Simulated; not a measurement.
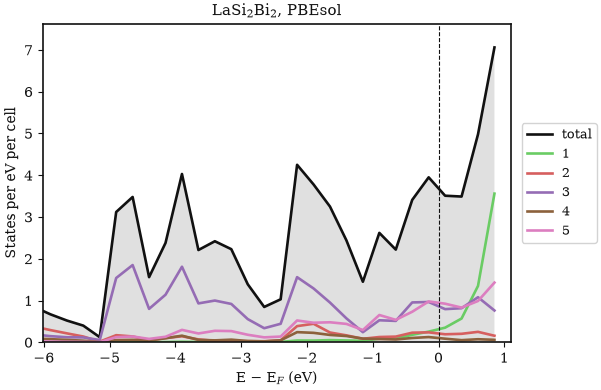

Density of states. Energies are counted from the Fermi level. The partial curves are projected on Löwdin-orthogonalised atomic shells.

Structure: LaSi₂Bi₂, space group P1 (No. 1), 5 atoms in the cell, a structure borrowed from another compound; a = 4.77 Å, b = 4.83 Å, c = 6.64 Å, α = 70.35°, β = 70.45°, γ = 93.16°.

Method: DFT with PBEsol, PAW plane waves, no spin polarisation, 4×4×3 k mesh, 420 eV cutoff.

### The numbered curves are projections. Which is which? The candidates: Bi 6p, Bi 6s, La 4f, La 5d, Si 3s.

1 is La 4f; 2 is Si 3s; 3 is Bi 6p; 4 is Bi 6s; 5 is La 5d.

### What is the density of states at the Fermi level?

It is a metal. The density of states at the Fermi level is about 3.7 per eV and cell (mean within 0.25 eV), or 0.75 per atom.

The structure was built from a prototype or by substitution, so it need not be a known phase. The atoms aren't at rest in this cell (largest force 3.0 eV/Å), so the relaxed material can differ. Spin-orbit coupling is left out, which matters for Bi.

Timing: the run behind this (5 atoms in its input) took 44 s on one thread of Arm Neoverse V2. Launch command: `dft run input.yaml --threads 1 --pin off --max-ram 2560MiB --backend cpu --events-out ev --progress --plain --runs-dir out`. The host was shared, so the time is rough. The program was a development build.
